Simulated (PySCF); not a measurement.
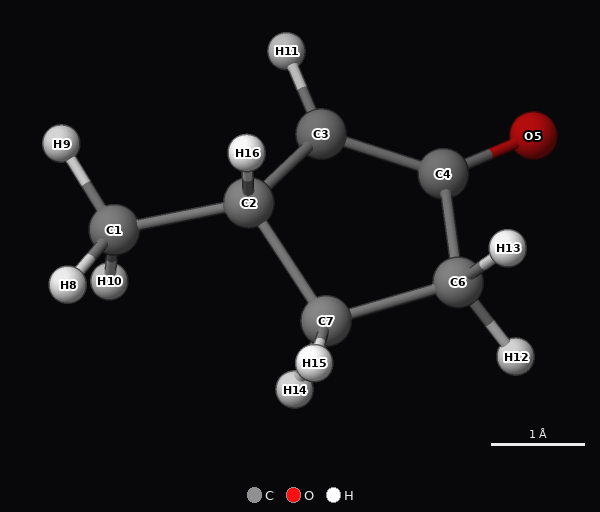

*The structure as given in the input (ball-and-stick view, seen at a tilt; atoms are numbered from 1 in the order of the input).*

Bond lengths as drawn: C–C 1.39 to 1.55 Å, C–H 1.10 to 1.12 Å and C–O 1.26 Å.

## NMR shielding calculation of C6H9O (charge −1)

The run: NMR shielding calculation of C6H9O, charge −1. Method and program: GIAO PBE0/pcSseg-1 NMR shielding, non-relativistic, gas phase (PySCF 2.14.0).

The geometry comes from this level: PBE0-D3(BJ)/ma-def2-SVP. Figures and captions count atoms from 1; the log counts them from 0 in places.

### The input
```
{"job": {"kind": "nmr", "xc": "PBE0", "basis": "pcSseg-1", "pop": false}, "charge": -1, "multiplicity": 1}
C      2.079660     0.186578    -0.150641
C      0.602714     0.274070    -0.523443
C     -0.202672     1.280515     0.241797
C     -1.494614     0.842170     0.523933
O     -2.479415     1.408087     1.064475
C     -1.606290    -0.602414    -0.017861
C     -0.161837    -1.033793    -0.242571
H      2.602580    -0.610004    -0.714558
H      2.600183     1.137818    -0.356452
H      2.185373    -0.020519     0.928960
H      0.129595     2.310858     0.408401
H     -2.170825    -1.245827     0.678941
H     -2.180658    -0.576987    -0.965348
H      0.238645    -1.469190     0.691729
H     -0.025653    -1.788668    -1.041364
H      0.574616     0.456095    -1.630798
```

The first line tells a small driver script what to run in PySCF; the rest is the geometry in Å.

Hardware: 1 CPU thread, shared host.

Run as:
```bash
OMP_NUM_THREADS=1 python <driver script> task.json out
```

### Output
```
coarse grid: 13184 points
cycle   1  E = -308.6446584392  dE =  8.929e-01  |g| = 9.019e-01  |ddm| = 3.555e+00
cycle   2  E = -307.0433833572  dE =  1.601e+00  |g| = 2.437e+00  |ddm| = 1.098e+01
cycle   3  E = -308.7692114869  dE = -1.726e+00  |g| = 4.803e-01  |ddm| = 1.077e+01
cycle   4  E = -308.8259276940  dE = -5.672e-02  |g| = 1.962e-01  |ddm| = 8.163e-01
cycle   5  E = -308.8346867384  dE = -8.759e-03  |g| = 5.558e-02  |ddm| = 3.062e-01
cycle   6  E = -308.8353693581  dE = -6.826e-04  |g| = 2.359e-02  |ddm| = 9.176e-02
cycle   7  E = -308.8355049843  dE = -1.356e-04  |g| = 3.600e-03  |ddm| = 2.862e-02
cycle   8  E = -308.8355077147  dE = -2.730e-06  |g| = 1.553e-03  |ddm| = 7.385e-03
final grid: 126808 points
cycle   9  E = -308.8889673480  dE = -1.984e-05  |g| = 1.309e-02  |ddm| = 3.948e-02
cycle  10  E = -308.8888681321  dE =  9.922e-05  |g| = 2.566e-02  |ddm| = 3.955e-02
cycle  11  E = -308.8890024403  dE = -1.343e-04  |g| = 2.223e-03  |ddm| = 2.997e-02
cycle  12  E = -308.8890035844  dE = -1.144e-06  |g| = 2.265e-04  |ddm| = 2.764e-03
cycle  13  E = -308.8890035931  dE = -8.735e-09  |g| = 1.123e-04  |ddm| = 4.010e-04
cycle  14  E = -308.8890035960  dE = -2.880e-09  |g| = 3.560e-05  |ddm| = 1.542e-04
cycle  15  E = -308.8890035963  dE = -3.092e-10  |g| = 7.860e-06  |ddm| = 5.221e-05
```

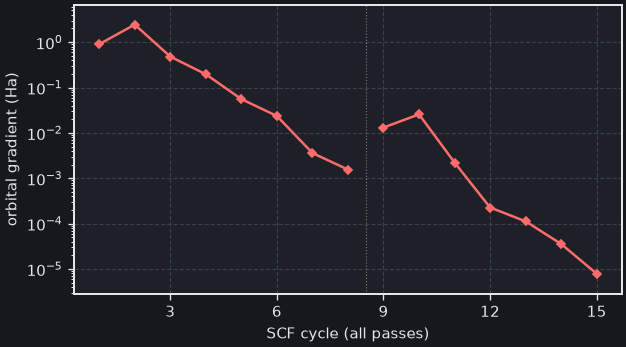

*Convergence of the self-consistent field: orbital gradient against the SCF cycle. The dotted line marks the change from a coarse to the final integration grid.*

The first 8 cycles use a coarse grid, the final grid takes over at cycle 9, and the field converges after 15 cycles in all.

```
converged SCF energy = -308.8890035963

GIAO shielding tensors (ppm)
atom      isotropic    diamagn.    paramagn.     s11        s22        s33       span
  0 C      154.929     247.106     -92.177    134.710    146.084    183.992     49.282
  1 C      141.560     243.317    -101.757    133.339    136.157    155.184     21.845
  2 C      106.186     253.522    -147.336     46.177    124.533    147.848    101.671
  3 C        4.606     242.623    -238.016    -94.794     36.664     71.949    166.743
  4 O       14.910     399.362    -384.453   -216.482    -75.369    336.580    553.063
  5 C      141.067     250.042    -108.975    113.180    144.012    166.008     52.827
  6 C      147.219     246.286     -99.067    127.904    142.889    170.864     42.960
  7 H       30.604      30.111       0.493     26.867     28.294     36.652      9.785
  8 H       30.202      29.986       0.216     26.120     27.962     36.524     10.404
  9 H       31.091      30.303       0.788     28.388     29.623     35.262      6.874
 10 H       28.447      32.833      -4.386     26.412     28.106     30.821      4.409
 11 H       30.229      30.794      -0.565     26.843     29.005     34.839      7.996
 12 H       29.693      30.534      -0.841     27.239     27.677     34.164      6.925
 13 H       30.824      31.398      -0.574     26.445     30.755     35.272      8.827
 14 H       29.940      30.908      -0.967     26.420     28.183     35.218      8.798
 15 H       28.387      30.707      -2.320     24.092     27.338     33.731      9.640
```

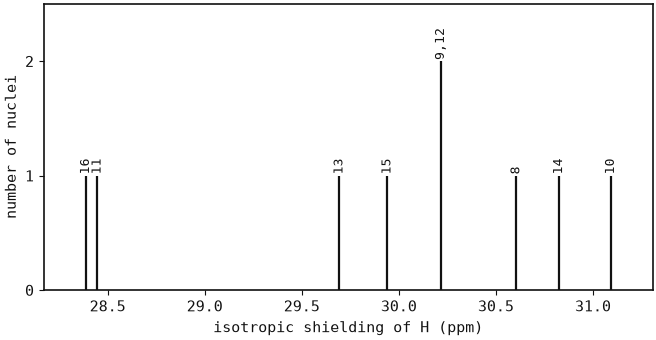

*Isotropic shieldings of the hydrogen nuclei in this fixed geometry, labelled by atom number; shielding grows to the right, so chemical shift grows to the left.*

The least shielded is H16 (28.4 ppm), the most shielded H10 (31.1 ppm).

### Key numbers

| quantity | value |
| --- | --- |
| outcome | converged |
| total energy | −308.889004 hartree |
| HOMO | 0.36 eV |
| LUMO | 5.35 eV |
| isotropic shielding, C | 4.6 to 154.9 ppm |
| isotropic shielding, O | 14.9 ppm |
| isotropic shielding, H | 28.4 to 31.1 ppm |
| wall time | 16 s |
| peak memory | 1 GiB |

### Remarks

The highest filled orbital lies above zero: either the extra electron isn't bound at this level, or the self-interaction error of the functional lifts the level.

Hardware used: one thread of Intel Xeon Platinum 8488C. The machine was shared with other jobs.
